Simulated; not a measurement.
# AlTl2Ga4B3N10: random occupations of a lattice

Aim: for AlTl2Ga4B3N10, see how the arrangement of the elements on one lattice changes energy, volume and gap.

All numbers below are computed with an electronic-structure code (DFT PBE, scalar-relativistic, plane waves, PAW).

### Step 1. The starting structure

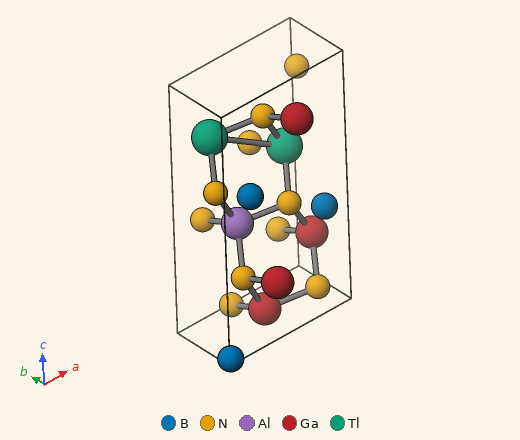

The starting structure, seen slightly off an axis (boron blue, nitrogen amber, aluminium purple, gallium red, thallium teal). Each atom of the cell is drawn once.

The sites of an ideal zinc blende lattice, at a guessed lattice constant, take 4 Ga, 1 Al, 2 Tl, 3 B; 10 N (sublattices apart by semicolons), with a shake of 0.02 Å. Warren-Cowley parameters of the first shell (negative: unlike neighbours preferred): Al-B -0.11, Al-Ga -0.04, Al-Tl -0.25, B-Ga -0.11, B-Tl -0.11, Ga-Tl +0.06. In a cell this small the draw can fall short of the order aimed at.

The coordinates stand in the first input below.

### Step 2. Relaxing on a coarse mesh

Cell and atoms move without symmetry, on a coarse mesh with loose thresholds.

input.yaml

```yaml
crystal:
  lattice:
    - [2.1488977, 2.1488977, 4.2977954]
    - [-2.1488977, -2.1488977, 4.2977954]
    - [6.4466931, -4.2977954, 2.1488977]
  atoms:
    - { symbol: B, position: [0.2017737247, 0.0002994578, 0.5998945791] }
    - { symbol: B, position: [0.9969084675, 0.9988056227, 0.0021095108] }
    - { symbol: B, position: [0.7978311596, 0.998743776, 0.3993762245] }
    - { symbol: "N", position: [0.5740012405, 0.8750885732, 0.6002739479] }
    - { symbol: "N", position: [0.4804489948, 0.3735818596, 0.7996980812] }
    - { symbol: "N", position: [0.9771371827, 0.8774237207, 0.7989191278] }
    - { symbol: "N", position: [0.3798688025, 0.8736027477, 0.0004202153] }
    - { symbol: "N", position: [0.7798684149, 0.8749818867, 0.195628948] }
    - { symbol: "N", position: [0.6696813135, 0.3775096231, 0.3978061244] }
    - { symbol: "N", position: [0.173706511, 0.8792945236, 0.3981454754] }
    - { symbol: "N", position: [0.0773789537, 0.3742293815, 0.5977141947] }
    - { symbol: "N", position: [0.8740700788, 0.3691834074, 0.0049742764] }
    - { symbol: "N", position: [0.2784082727, 0.3785038231, 0.2015519808] }
    - { symbol: Al, position: [0.2952737948, 0.4963997227, 0.4008409292] }
    - { symbol: Ga, position: [0.5999742237, 0.9990361486, 0.8047620355] }
    - { symbol: Ga, position: [0.3984756419, 0.999937484, 0.1998442317] }
    - { symbol: Ga, position: [0.4949943078, 0.5036945065, 0.001469496] }
    - { symbol: Ga, position: [0.8953144615, 0.4985069549, 0.2024630239] }
    - { symbol: Tl, position: [0.0981467624, 0.5038723771, 0.7993872127] }
    - { symbol: Tl, position: [0.7004249841, 0.5035278129, 0.6018094699] }
  symmetry: { detect: false }
basis:
  ecutwfc: 420
kpoints:
  mp_grid: { grid: [3, 3, 2], shift: [0.0, 0.0, 0.5] }
hamiltonian:
  xc: pbe
scf:
  occupations: { method: gaussian, width: 0.1 }
  lower_state_search: "off"
output:
  forces: true
  stress: true
  eigenvalues: true
relax:
  adjacent_minimum: "off"
  f_tol: 0.04
  max_steps: 50
  cell: { stress_tol: 0.3 }
```

On the command line:

```console
> dft run input.yaml --threads 4 --pin off --max-ram 9216MiB --backend cpu --events-out ev --progress --plain --runs-dir out
```

Log (excerpt; [...] marks lines left out):

```text
Warning: RAYON_NUM_THREADS=4 ignored (pool sized by the plan → 4); use --threads N
[...]
Pseudopotentials: kind: paw
Pseudopotential: B, paw, valence charge 3, recommended cutoff 420 eV (normal), B.paw
Pseudopotential: N, paw, valence charge 5, recommended cutoff 420 eV (normal), N.paw
Pseudopotential: Al, paw, valence charge 3, recommended cutoff 420 eV (normal), Al.paw
Pseudopotential: Ga, paw, valence charge 13, recommended cutoff 420 eV (normal), Ga.paw
Pseudopotential: Tl, paw, valence charge 13, recommended cutoff 420 eV (normal), Tl.paw
Functional definition: PBE
[...]
Crystal: 20 atoms, lattice volume = 198.462 Å³
[...]
relax step  16: F+E_penalty+E_count = -42868.43188508 eV  Δ(F+E_penalty+E_count) = -1.786e-2 eV  max|allowed force component| = 4.762e-1 eV/Å  Δτ_max = 0.0754 Å  P = +0.157 GPa  Ω = 231.232 Å³  energy of the carried Pulay correction = -1.058e-1 eV  (8 SCF iters, dr2 threshold 2.00e-6 eV, accepted)
[...]
relax step  21: F+E_penalty+E_count = -42868.50037506 eV  Δ(F+E_penalty+E_count) = -7.219e-3 eV  max|allowed force component| = 1.680e-1 eV/Å  Δτ_max = 0.1000 Å  P = +0.364 GPa  Ω = 233.730 Å³  energy of the carried Pulay correction = -1.132e-1 eV  (8 SCF iters, dr2 threshold 1.76e-6 eV, accepted)
relax step  22: F+E_penalty+E_count = -42868.50567827 eV  Δ(F+E_penalty+E_count) = -5.303e-3 eV  max|allowed force component| = 7.511e-2 eV/Å  Δτ_max = 0.0313 Å  P = -0.219 GPa  Ω = 234.721 Å³  energy of the carried Pulay correction = -1.161e-1 eV  (7 SCF iters, dr2 threshold 1.76e-6 eV, accepted)
```

(Part 1 of 4 ends here.)

Wall time of the runs with 20 atoms in the input: PBE single point, 69 s; PBE cell relaxation (2 runs), 54 s to 4.2 min each. They ran on 4 threads of Arm Neoverse V2. This isn't a like-for-like benchmark. The hosts were shared, so the times are rough. The program was a development build.
